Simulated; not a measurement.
# Band structure of IrCl₃ monolayer in an electric field

IrCl₃ monolayer, with a = 6.065 Å in the plane. Computed with PBE (a plane-wave cutoff of 420 eV and 12 × 12 × 1 k-points). The field stands at right angles to the layer. Each panel has its zero at its own valence-band top.

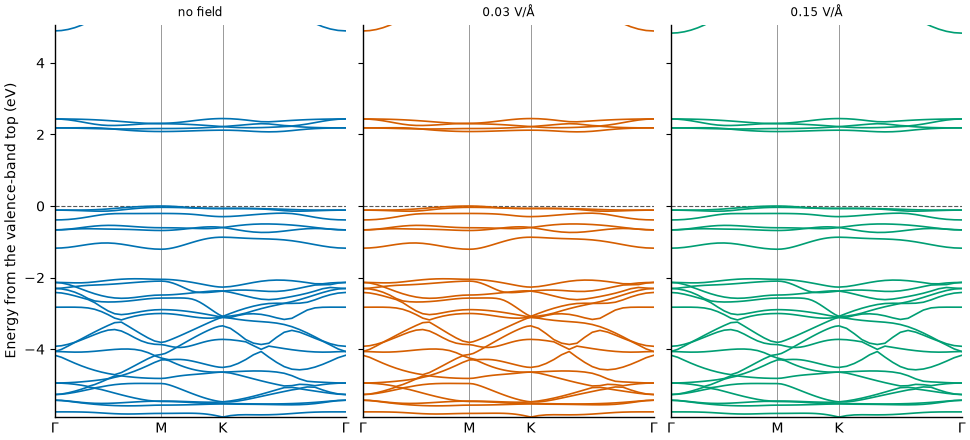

```
   field  gap on the path (eV)  smallest vertical gap (eV)  valence top                               conduction bottom
no field                  2.07                        2.08            M  between K and Γ (about 37 % of the way from K)
0.03 V/Å                  2.07                        2.08            M  between K and Γ (about 37 % of the way from K)
0.15 V/Å                  2.07                        2.08            M  between K and Γ (about 37 % of the way from K)
```

The gap on this path changes by less than 0.01 eV. Gaps from PBE tend to fall short of measured ones, often by a third or more. Spin–orbit coupling is left out.

Run times and hardware (PBE-D3(BJ), IrCl3, 8 atoms, k-mesh 12×12×1, cutoff 420 eV), all on 4 threads of Intel Xeon Platinum 8488C (Sapphire Rapids), shared host:

| run | wall time |
| --- | --- |
| SCF, bands and DOS | 31 s |
| SCF and bands | 19 s |
| SCF and bands (altered settings) | 51 s |
